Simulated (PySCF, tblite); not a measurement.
# C2H4ClF: bond homolysis, part 2 of 4

tblite 0.8.0 and PySCF 2.14.0. Atoms count from 0.

## Step 11: Single point (C₂H₄Cl radical): M06-2X/def2-TZVP

Geometry: PBE0-D3(BJ)/def2-SVP.

Job settings and geometry (Å):

```
{"job": {"kind": "sp", "xc": "M06-2X", "basis": "def2-TZVP", "grid": 3}, "charge": 0, "multiplicity": 2}
C     -0.668498     0.341595     0.017816
C      0.687663    -0.203474    -0.083636
Cl     1.921838     1.149950    -0.185473
H     -1.221322     0.617235    -0.883413
H     -1.047239     0.692350     0.980873
H      0.842659    -0.803887    -0.989215
H      0.980964    -0.788627     0.797761
```

Standard output:

```text
coarse grid: 26568 points
cycle   1  E = -538.7109535149  dE =  1.415e-01  |g| = 1.825e-01  |ddm| = 1.246e+00
cycle   2  E = -538.7214702916  dE = -1.052e-02  |g| = 1.725e-01  |ddm| = 3.663e-01
cycle   3  E = -538.7362845421  dE = -1.481e-02  |g| = 2.708e-02  |ddm| = 1.533e-01
cycle   4  E = -538.7369381132  dE = -6.536e-04  |g| = 1.154e-02  |ddm| = 3.990e-02
cycle   5  E = -538.7370615282  dE = -1.234e-04  |g| = 4.627e-03  |ddm| = 1.692e-02
cycle   6  E = -538.7370883537  dE = -2.683e-05  |g| = 1.393e-03  |ddm| = 8.625e-03
cycle   7  E = -538.7370911099  dE = -2.756e-06  |g| = 5.655e-04  |ddm| = 3.171e-03
final grid: 86352 points
cycle   8  E = -538.7383729987  dE = -8.404e-06  |g| = 1.888e-03  |ddm| = 8.766e-03
cycle   9  E = -538.7383735074  dE = -5.087e-07  |g| = 1.465e-03  |ddm| = 2.500e-03
cycle  10  E = -538.7383743686  dE = -8.612e-07  |g| = 1.864e-04  |ddm| = 1.300e-03
cycle  11  E = -538.7383743945  dE = -2.593e-08  |g| = 1.066e-04  |ddm| = 2.076e-04
cycle  12  E = -538.7383744036  dE = -9.133e-09  |g| = 3.152e-05  |ddm| = 1.166e-04
converged SCF energy = -538.7383744036
```

Wall time 8.6 s (1 thread of INTEL XEON PLATINUM 8581C at 2.10GHz, shared host).

## Step 12: Relaxing the molecule with GFN2-xTB

This step treats CH2F radical, labelled `[CH2]F` (the label fixes atoms and charge, not where charge and spin sit).

Job settings and geometry (Å):

```
{"job": {"kind": "relax", "xc": "GFN2-xTB", "basis": "xTB"}, "charge": 0, "multiplicity": 2}
F     -1.480100    -0.994400     0.246000
C     -0.768900     0.160100     0.049800
H     -1.091500     0.669100    -0.827500
H     -0.898800     0.830100     0.921400
```

Standard output:

```text
step      E/eV     max force
  0    -211.84520    2.178
  1    -211.92509    1.228
  2    -211.97433    0.923
  3    -212.02447    0.607
  4    -212.04994    0.125
  5    -212.05152    0.087
  6    -212.05185    0.083
  7    -212.05259    0.049
  8    -212.05280    0.025
  9    -212.05286    0.021
 10    -212.05288    0.013
 11    -212.05289    0.003
```

Step by step:

| step | energy from step 0 (eV) | largest force (eV/Å) |
| --- | --- | --- |
| 0 | 0.0000 | 2.1776 |
| 1 | -0.0799 | 1.2281 |
| 2 | -0.1291 | 0.9228 |
| 3 | -0.1793 | 0.6070 |
| 4 | -0.2047 | 0.1248 |
| 5 | -0.2063 | 0.0871 |
| 6 | -0.2066 | 0.0834 |
| 7 | -0.2074 | 0.0486 |
| 8 | -0.2076 | 0.0248 |
| 9 | -0.2077 | 0.0213 |
| 10 | -0.2077 | 0.0130 |
| 11 | -0.2077 | 0.0028 |

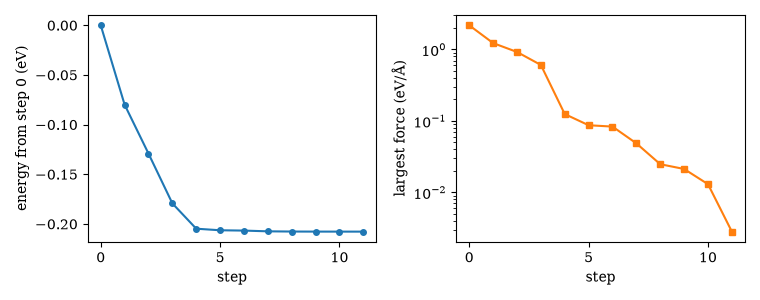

Energy and force, step by step.

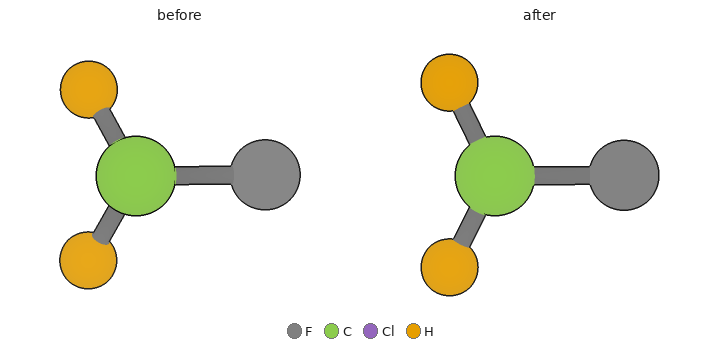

Before and after, at one scale.

Close pairs (by a distance rule), those that changed most:

| bond | before (Å) | after (Å) | change (Å) |
| --- | --- | --- | --- |
| F0–C1 | 1.370 | 1.332 | -0.038 |
| C1–H3 | 1.107 | 1.071 | -0.036 |
| C1–H2 | 1.064 | 1.071 | +0.007 |

The final coordinates are the input of the step that follows.

## Step 13: Harmonic vibrations with GFN2-xTB

Job settings and geometry (Å):

```
{"job": {"kind": "ir", "xc": "GFN2-xTB", "basis": "xTB"}, "charge": 0, "multiplicity": 2}
F     -1.427044    -1.000831     0.239817
C     -0.953181     0.233639     0.079460
H     -1.037372     0.634762    -0.909865
H     -0.821613     0.797343     0.980348
```

Standard output:

```text
mode    cm-1     km/mol
  1     323.0     58.94
  2    1050.8     11.62
  3    1193.8     77.95
  4    1321.8     10.57
  5    3133.1     10.45
  6    3204.0     12.98
ZPE 61.168  H(298)-E 72.265  G(298)-E 1.013 kJ/mol  S 238.98 J/(mol K)
```

Which atoms move in the most intense modes:

| cm⁻¹ | km/mol | atoms |
| --- | --- | --- |
| 323 | 58.9 | H2 38 %, H3 38 %, C1 23 % |
| 1051 | 11.6 | H3 40 %, H2 40 %, C1 16 % |
| 1194 | 78.0 | F0 40 %, C1 38 %, H2 11 %, H3 11 % |
| 1322 | 10.6 | H2 37 %, H3 37 %, C1 23 % |
| 3133 | 10.4 | H2 49 %, H3 48 % |
| 3204 | 13.0 | H3 45 %, H2 44 %, C1 11 % |

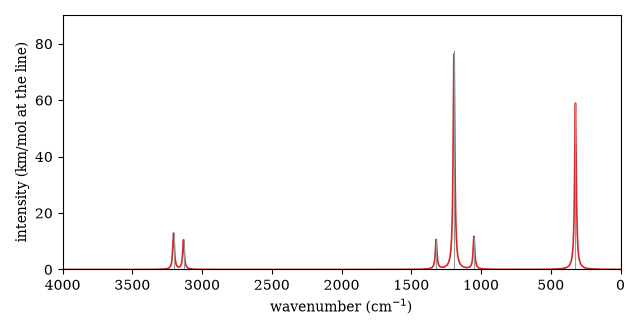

The infrared spectrum from these modes, unscaled. Lines are broadened to a width of 14 cm⁻¹ (Lorentzian).

## Step 14: Geometry optimisation at PBE0-D3(BJ)/def2-SVP

This step treats CH₂F radical, labelled `[CH2]F` (the label fixes atoms and charge, not where charge and spin sit).

Job settings and geometry (Å):

```
{"job": {"xc": "PBE0", "basis": "def2-SVP", "d3": "d3bj", "grid": 1, "kind": "geom"}, "charge": 0, "multiplicity": 2}
F     -1.427044    -1.000831     0.239817
C     -0.953181     0.233639     0.079460
H     -1.037372     0.634762    -0.909865
H     -0.821613     0.797343     0.980348
```

Standard output:

```text
step   0  E = -138.81795163  max force = 0.020445
step   1  E = -138.81257626  max force = 0.021658
step   2  E = -138.81819079  max force = 0.005980
step   3  E = -138.81857716  max force = 0.003538
step   4  E = -138.81871369  max force = 0.001607
step   5  E = -138.81873364  max force = 0.000746
step   6  E = -138.81874355  max force = 0.000233
optimisation converged
```

It took 2.8 s on 1 thread of INTEL XEON PLATINUM 8581C at 2.10GHz, shared host.

Relaxation path: (the energy doesn't fall at every step)

| step | energy from step 0 (eV) | largest force component (eV/Å) |
| --- | --- | --- |
| 0 | 0.0000 | 1.0513 |
| 1 | 0.1463 | 1.1137 |
| 2 | -0.0065 | 0.3075 |
| 3 | -0.0170 | 0.1819 |
| 4 | -0.0207 | 0.0826 |
| 5 | -0.0213 | 0.0384 |
| 6 | -0.0215 | 0.0120 |

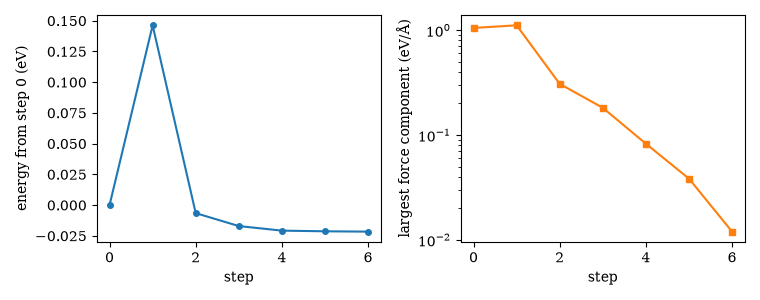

Energy and force, step by step.

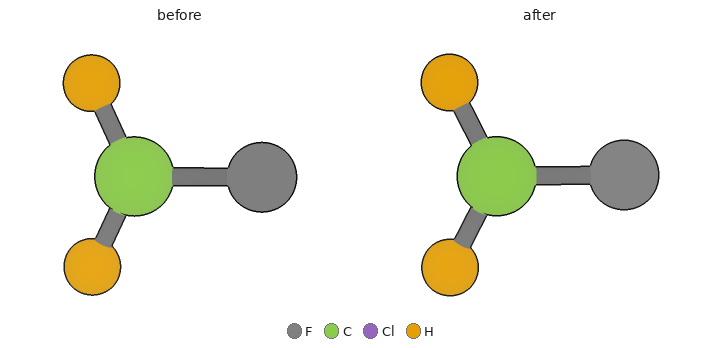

The geometry before (left) and after (right).

Close pairs (by a distance rule), those that changed most:

| bond | before (Å) | after (Å) | change (Å) |
| --- | --- | --- | --- |
| C1–H2 | 1.071 | 1.093 | +0.022 |
| C1–H3 | 1.071 | 1.093 | +0.022 |
| F0–C1 | 1.332 | 1.325 | -0.007 |

The end geometry stands in the next job.

| at the end point | value |
| --- | --- |
| point group (found at 0.08 Å tolerance) | Cs |
| rotational constants (GHz, main isotopes) | 260.5, 31.387, 28.244 |
| dipole moment (D) | 1.27 |
| ⟨S²⟩ | 0.754 |

## Step 15: Harmonic vibrations (CH2F radical): PBE0-D3(BJ)/def2-SVP

Job settings and geometry (Å):

```
{"job": {"xc": "PBE0", "basis": "def2-SVP", "d3": "d3bj", "grid": 2, "kind": "hessian"}, "charge": 0, "multiplicity": 2}
F     -1.636200    -0.911868     0.257407
C     -0.915526     0.185162     0.079198
H     -0.952914     0.613385    -0.925693
H     -0.735109     0.778519     0.979008
```

Standard output:

```text
coarse grid: 3416 points
cycle   1  E = -138.7744836275  dE =  5.533e-02  |g| = 2.705e-01  |ddm| = 1.333e+00
cycle   2  E = -138.7521246508  dE =  2.236e-02  |g| = 3.812e-01  |ddm| = 3.854e-01
cycle   3  E = -138.7995414665  dE = -4.742e-02  |g| = 2.622e-02  |ddm| = 2.336e-01
cycle   4  E = -138.7998418790  dE = -3.004e-04  |g| = 4.720e-03  |ddm| = 2.084e-02
cycle   5  E = -138.7998652009  dE = -2.332e-05  |g| = 1.767e-03  |ddm| = 7.958e-03
cycle   6  E = -138.7998678047  dE = -2.604e-06  |g| = 8.131e-04  |ddm| = 2.819e-03
final grid: 33560 points
cycle   7  E = -138.8187013657  dE = -9.616e-06  |g| = 2.771e-03  |ddm| = 6.143e-03
cycle   8  E = -138.8187000997  dE =  1.266e-06  |g| = 3.515e-03  |ddm| = 4.616e-03
cycle   9  E = -138.8187049080  dE = -4.808e-06  |g| = 4.437e-04  |ddm| = 2.339e-03
cycle  10  E = -138.8187049827  dE = -7.469e-08  |g| = 5.659e-05  |ddm| = 3.557e-04
cycle  11  E = -138.8187049867  dE = -3.999e-09  |g| = 1.662e-05  |ddm| = 1.084e-04
cycle  12  E = -138.8187049871  dE = -4.134e-10  |g| = 3.401e-06  |ddm| = 4.346e-05
cycle  13  E = -138.8187049872  dE = -1.143e-11  |g| = 5.091e-07  |ddm| = 6.999e-06
converged SCF energy = -138.8187049872

mode    cm-1
  1     542.9
  2    1176.7
  3    1252.0
  4    1475.3
  5    3149.1
  6    3311.4
ZPE 65.240  H(298)-E 75.764  G(298)-E 5.467 kJ/mol  S 235.78 J/(mol K)
```

Run time: 8.2 s. Hardware: 1 thread of INTEL XEON PLATINUM 8581C at 2.10GHz, shared host; peak memory 0.63 GiB.

Zero-point energy 65.24 kJ/mol (xTB gave 61.17).

## Step 16: Relaxing the molecule with GFN2-xTB

This step treats CH₂Cl radical, labelled `[CH2]Cl` (the label fixes atoms and charge, not where charge and spin sit).

Job settings and geometry (Å):

```
{"job": {"kind": "relax", "xc": "GFN2-xTB", "basis": "xTB"}, "charge": 0, "multiplicity": 2}
C      0.713600    -0.236900    -0.077000
Cl     1.670300     1.243000    -0.321600
H      0.862600    -0.891900    -0.938800
H      1.051200    -0.736800     0.806700
```

Standard output:

```text
step      E/eV     max force
  0    -207.05104    2.368
  1    -207.15845    1.607
  2    -207.24832    1.182
  3    -207.27690    0.702
  4    -207.32845    0.202
  5    -207.33536    0.119
  6    -207.33685    0.148
  7    -207.33846    0.119
  8    -207.33948    0.058
  9    -207.33994    0.025
 10    -207.34010    0.010
 11    -207.34012    0.004
```

Along the way:

| step | energy from step 0 (eV) | largest force (eV/Å) |
| --- | --- | --- |
| 0 | 0.0000 | 2.3684 |
| 1 | -0.1074 | 1.6070 |
| 2 | -0.1973 | 1.1820 |
| 3 | -0.2259 | 0.7020 |
| 4 | -0.2774 | 0.2019 |
| 5 | -0.2843 | 0.1185 |
| 6 | -0.2858 | 0.1477 |
| 7 | -0.2874 | 0.1192 |
| 8 | -0.2884 | 0.0578 |
| 9 | -0.2889 | 0.0249 |
| 10 | -0.2891 | 0.0100 |
| 11 | -0.2891 | 0.0044 |

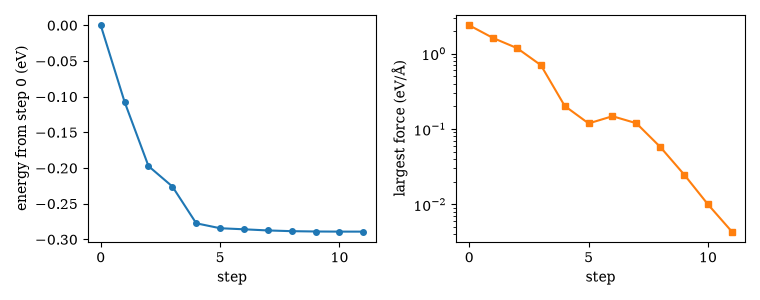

Energy and force, step by step.

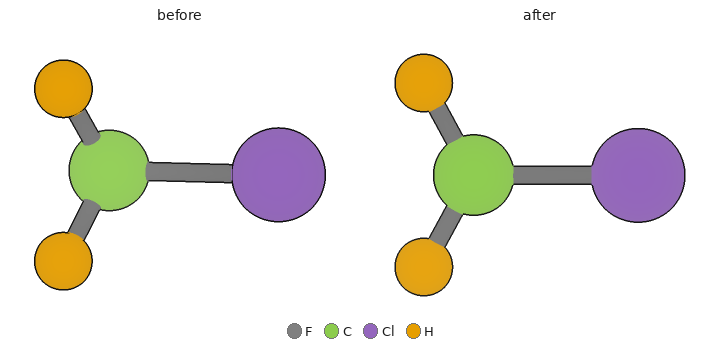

Before and after, at one scale.

Distances of close pairs at the start and the end, largest changes first:

| bond | before (Å) | after (Å) | change (Å) |
| --- | --- | --- | --- |
| C0–Cl1 | 1.779 | 1.676 | -0.103 |
| C0–H2 | 1.093 | 1.070 | -0.023 |
| C0–H3 | 1.070 | 1.070 | -0.000 |

The final coordinates are the input of the step that follows.

## Step 17: Vibrational analysis with GFN2-xTB

Job settings and geometry (Å):

```
{"job": {"kind": "ir", "xc": "GFN2-xTB", "basis": "xTB"}, "charge": 0, "multiplicity": 2}
C      1.015804    -0.308005    -0.112983
Cl     1.589699     1.253968    -0.312365
H      0.742306    -0.865265    -0.984357
H      0.949868    -0.703368     0.878979
```

Standard output:

```text
mode    cm-1     km/mol
  1     130.4     86.18
  2     842.9     10.33
  3     948.8      0.28
  4    1315.4     14.86
  5    3135.9      0.71
  6    3196.3      0.92
ZPE 57.239  H(298)-E 69.256  G(298)-E -5.391 kJ/mol  S 250.37 J/(mol K)
```

The strongest bands and the atoms that carry them (share of the mass-weighted mode):

| cm⁻¹ | km/mol | atoms |
| --- | --- | --- |
| 130 | 86.2 | H2 39 %, H3 39 %, C0 22 % |
| 843 | 10.3 | C0 63 %, Cl1 29 % |
| 949 | 0.3 | H2 42 %, H3 42 %, C0 14 % |
| 1315 | 14.9 | H3 45 %, H2 45 % |
| 3136 | 0.7 | H2 49 %, H3 48 % |
| 3196 | 0.9 | H3 45 %, H2 44 %, C0 11 % |

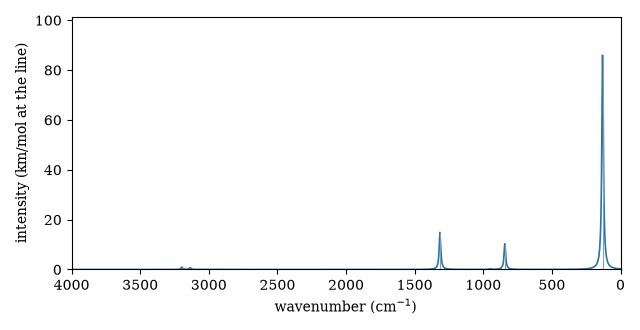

The infrared spectrum from these modes, unscaled. Lines are broadened to a width of 14 cm⁻¹ (Lorentzian).

## Step 18: Relaxing the molecule at PBE0-D3(BJ)/def2-SVP

This step treats CH₂Cl radical, labelled `[CH2]Cl` (the label fixes atoms and charge, not where charge and spin sit).

Job settings and geometry (Å):

```
{"job": {"xc": "PBE0", "basis": "def2-SVP", "d3": "d3bj", "grid": 1, "kind": "geom"}, "charge": 0, "multiplicity": 2}
C      1.015804    -0.308005    -0.112983
Cl     1.589699     1.253968    -0.312365
H      0.742306    -0.865265    -0.984357
H      0.949868    -0.703368     0.878979
```

Standard output:

```text
step   0  E = -499.06556894  max force = 0.014018
step   1  E = -499.06631678  max force = 0.000681
step   2  E = -499.06631996  max force = 0.000052
optimisation converged
```

Run time: 1.6 s. Hardware: 1 thread of INTEL XEON PLATINUM 8581C at 2.10GHz, shared host.

Step by step:

| step | energy from step 0 (eV) | largest force component (eV/Å) |
| --- | --- | --- |
| 0 | 0.0000 | 0.7208 |
| 1 | -0.0203 | 0.0350 |
| 2 | -0.0204 | 0.0027 |

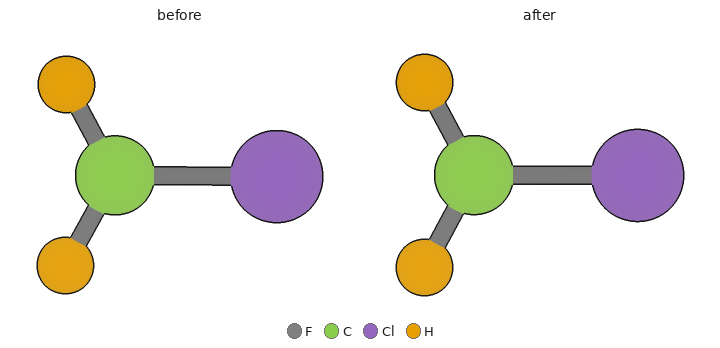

Before and after, at one scale.

Close pairs (by a distance rule), those that changed most:

| bond | before (Å) | after (Å) | change (Å) |
| --- | --- | --- | --- |
| C0–H2 | 1.070 | 1.090 | +0.020 |
| C0–H3 | 1.070 | 1.090 | +0.020 |
| C0–Cl1 | 1.676 | 1.696 | +0.020 |

The final coordinates are the input of the step that follows.

| at the end point | value |
| --- | --- |
| point group (found at 0.08 Å tolerance) | C2v |
| rotational constants (GHz, main isotopes) | 271.3, 15.905, 15.024 |
| dipole moment (D) | 1.01 |
| ⟨S²⟩ | 0.755 |

## Step 19: Harmonic vibrations (CH2Cl radical): PBE0-D3(BJ)/def2-SVP

Job settings and geometry (Å):

```
{"job": {"xc": "PBE0", "basis": "def2-SVP", "d3": "d3bj", "grid": 2, "kind": "hessian"}, "charge": 0, "multiplicity": 2}
C      1.017077    -0.308478    -0.113765
Cl     1.598183     1.272692    -0.306068
H      0.740169    -0.866192    -1.008035
H      0.948944    -0.710068     0.896924
```

Standard output:

```text
coarse grid: 3952 points
cycle   1  E = -499.0084702115  dE =  3.382e-02  |g| = 9.415e-02  |ddm| = 1.383e+00
cycle   2  E = -499.0120320643  dE = -3.562e-03  |g| = 6.770e-02  |ddm| = 1.917e-01
cycle   3  E = -499.0143665594  dE = -2.334e-03  |g| = 2.820e-02  |ddm| = 1.019e-01
cycle   4  E = -499.0148251971  dE = -4.586e-04  |g| = 6.750e-03  |ddm| = 3.096e-02
cycle   5  E = -499.0148647367  dE = -3.954e-05  |g| = 1.791e-03  |ddm| = 1.099e-02
cycle   6  E = -499.0148690896  dE = -4.353e-06  |g| = 6.054e-04  |ddm| = 3.904e-03
final grid: 33704 points
cycle   7  E = -499.0663222104  dE = -6.962e-06  |g| = 2.025e-03  |ddm| = 6.421e-03
cycle   8  E = -499.0663224305  dE = -2.201e-07  |g| = 1.970e-03  |ddm| = 4.004e-03
cycle   9  E = -499.0663244548  dE = -2.024e-06  |g| = 3.484e-04  |ddm| = 1.905e-03
cycle  10  E = -499.0663245228  dE = -6.795e-08  |g| = 4.511e-05  |ddm| = 4.487e-04
cycle  11  E = -499.0663245253  dE = -2.511e-09  |g| = 1.688e-05  |ddm| = 8.882e-05
cycle  12  E = -499.0663245256  dE = -2.813e-10  |g| = 3.775e-06  |ddm| = 2.894e-05
cycle  13  E = -499.0663245256  dE = -1.967e-11  |g| = 5.583e-07  |ddm| = 9.274e-06
converged SCF energy = -499.0663245256

mode    cm-1
  1     177.7
  2     876.4
  3     985.4
  4    1394.8
  5    3186.7
  6    3348.2
ZPE 59.629  H(298)-E 71.388  G(298)-E -2.684 kJ/mol  S 248.44 J/(mol K)
```

Run time: 10 s. Hardware: 1 thread of INTEL XEON PLATINUM 8581C at 2.10GHz, shared host; peak memory 0.76 GiB.

Zero-point energy 59.63 kJ/mol (xTB gave 57.24).

## Step 20: Single point (CH2F radical): M06-2X/def2-TZVP

Geometry: PBE0-D3(BJ)/def2-SVP.

Job settings and geometry (Å):

```
{"job": {"kind": "sp", "xc": "M06-2X", "basis": "def2-TZVP", "grid": 3}, "charge": 0, "multiplicity": 2}
F     -1.636200    -0.911868     0.257407
C     -0.915526     0.185162     0.079198
H     -0.952914     0.613385    -0.925693
H     -0.735109     0.778519     0.979008
```

Standard output:

```text
coarse grid: 15424 points
cycle   1  E = -139.0445725119  dE =  7.901e-02  |g| = 2.685e-01  |ddm| = 9.785e-01
cycle   2  E = -139.0436258477  dE =  9.467e-04  |g| = 3.098e-01  |ddm| = 2.704e-01
cycle   3  E = -139.0719554567  dE = -2.833e-02  |g| = 2.855e-02  |ddm| = 1.264e-01
cycle   4  E = -139.0723449719  dE = -3.895e-04  |g| = 9.763e-03  |ddm| = 2.001e-02
cycle   5  E = -139.0724346353  dE = -8.966e-05  |g| = 3.840e-03  |ddm| = 1.240e-02
cycle   6  E = -139.0724494192  dE = -1.478e-05  |g| = 1.170e-03  |ddm| = 4.672e-03
cycle   7  E = -139.0724514804  dE = -2.061e-06  |g| = 2.390e-04  |ddm| = 2.255e-03
final grid: 48000 points
cycle   8  E = -139.0724359851  dE = -7.291e-06  |g| = 9.745e-04  |ddm| = 3.200e-03
cycle   9  E = -139.0724363533  dE = -3.683e-07  |g| = 7.983e-04  |ddm| = 7.996e-04
cycle  10  E = -139.0724365377  dE = -1.844e-07  |g| = 2.274e-04  |ddm| = 3.858e-04
cycle  11  E = -139.0724365747  dE = -3.696e-08  |g| = 3.612e-05  |ddm| = 2.189e-04
cycle  12  E = -139.0724365769  dE = -2.188e-09  |g| = 1.234e-05  |ddm| = 6.102e-05
converged SCF energy = -139.0724365769
```

It took 2.4 s on 1 thread of INTEL XEON PLATINUM 8581C at 2.10GHz, shared host.

## Step 21: Single point (CH2Cl radical): M06-2X/def2-TZVP

Geometry: PBE0-D3(BJ)/def2-SVP.

Job settings and geometry (Å):

```
{"job": {"kind": "sp", "xc": "M06-2X", "basis": "def2-TZVP", "grid": 3}, "charge": 0, "multiplicity": 2}
C      1.017077    -0.308478    -0.113765
Cl     1.598183     1.272692    -0.306068
H      0.740169    -0.866192    -1.008035
H      0.948944    -0.710068     0.896924
```

Standard output:

```text
coarse grid: 16440 points
cycle   1  E = -499.4162354551  dE =  7.951e-02  |g| = 1.371e-01  |ddm| = 1.019e+00
cycle   2  E = -499.4203119051  dE = -4.076e-03  |g| = 1.282e-01  |ddm| = 1.976e-01
cycle   3  E = -499.4286026091  dE = -8.291e-03  |g| = 2.098e-02  |ddm| = 9.258e-02
cycle   4  E = -499.4289813915  dE = -3.788e-04  |g| = 6.155e-03  |ddm| = 2.189e-02
cycle   5  E = -499.4290437690  dE = -6.238e-05  |g| = 2.336e-03  |ddm| = 1.052e-02
cycle   6  E = -499.4290535062  dE = -9.737e-06  |g| = 8.507e-04  |ddm| = 4.315e-03
final grid: 52616 points
cycle   7  E = -499.4301070655  dE = -7.129e-06  |g| = 1.322e-03  |ddm| = 5.236e-03
cycle   8  E = -499.4301076290  dE = -5.636e-07  |g| = 8.837e-04  |ddm| = 1.434e-03
cycle   9  E = -499.4301079646  dE = -3.356e-07  |g| = 2.506e-04  |ddm| = 7.233e-04
cycle  10  E = -499.4301080280  dE = -6.340e-08  |g| = 1.120e-04  |ddm| = 3.002e-04
cycle  11  E = -499.4301080462  dE = -1.812e-08  |g| = 2.927e-05  |ddm| = 1.736e-04
cycle  12  E = -499.4301080477  dE = -1.523e-09  |g| = 9.385e-06  |ddm| = 5.856e-05
converged SCF energy = -499.4301080477
```

It took 3.3 s on 1 thread of INTEL XEON PLATINUM 8581C at 2.10GHz, shared host.

[end of part 2 of 4]

Hardware for the timed runs behind this: one thread of various Arm Neoverse and Intel Xeon processors. The machines were shared with other jobs.
